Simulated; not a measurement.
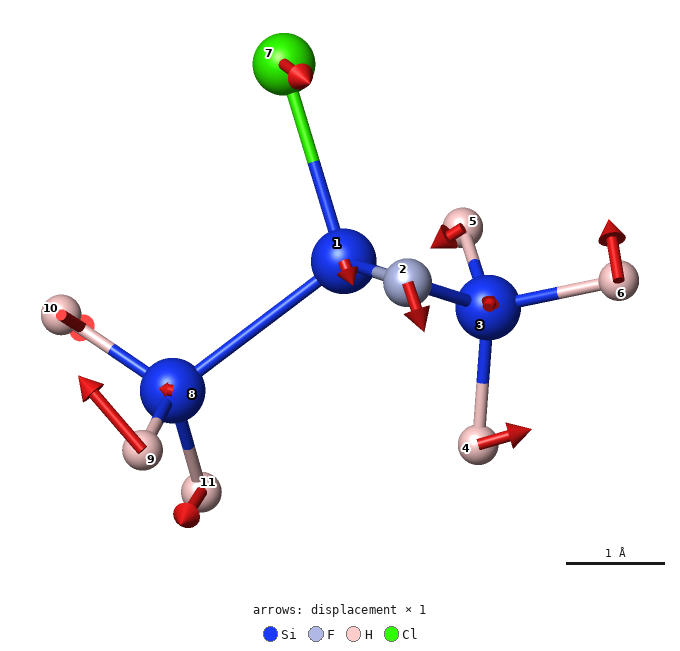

This is a relaxation of Si3H6ClF. The starting structure is drawn; red arrows show the displacements, at their true length. The two geometries are superimposed by the best rigid fit.

The picture is a ball-and-stick view, seen at a tilt.

The run prepares the start of a later molecular dynamics calculation, from a guessed geometry.

All numbers below come from RKS r2SCAN/STO-3G. (no spin polarisation; force threshold 0.02 eV/Å; at most 40 steps)

> What did the optimiser do to the structure, and how much energy did it gain?

The energy falls by 23.7 kJ/mol in 23 accepted moves (27 points after the start). Largest force component: 2.2 eV/Å at the start, 0.013 eV/Å at the end. The line search rejected the trial steps at points 6, 15, 16, 23 of the run, counted from 0. The forces were under the threshold at step 11 (counted from 0), but the run went on from there. The atom that moves furthest after the best rigid fit is H9 (1.02 Å). By element the largest moves are H 1.02 Å, Cl 0.66 Å, F 0.54 Å, Si 0.28 Å. Near-neighbour distances that change, for instance: Si1–Si3 2.220 → 2.279 Å, Si1–F2 1.590 → 1.645 Å, Si1–Cl7 2.128 → 2.147 Å, Si3–H4 1.460 → 1.447 Å. Bond angles that change, for instance: Si3–Si1–Si8 109.5° → 116.2°, F2–Si1–Cl7 109.5° → 104.5°, Si3–Si1–Cl7 109.5° → 106.6°. Among other motions, groups turn about Si1–Si8 by about 45°, Si1–Si3 by about 30°.

Limits of the set-up: STO-3G is a minimal basis, so the numbers are rough.

Cost: the r2SCAN/STO-3G relaxation behind this (11 atoms in its input) took 87 s of wall time on one thread of Intel Xeon Platinum 8488C (Sapphire Rapids), with a peak memory of 0.17 GiB. Launch command: `dft run input.yaml --threads 1 --pin off --max-ram 2048MiB --backend cpu --events-out ev --progress --plain --runs-dir out`. The host was shared with other jobs. The program was a development build.
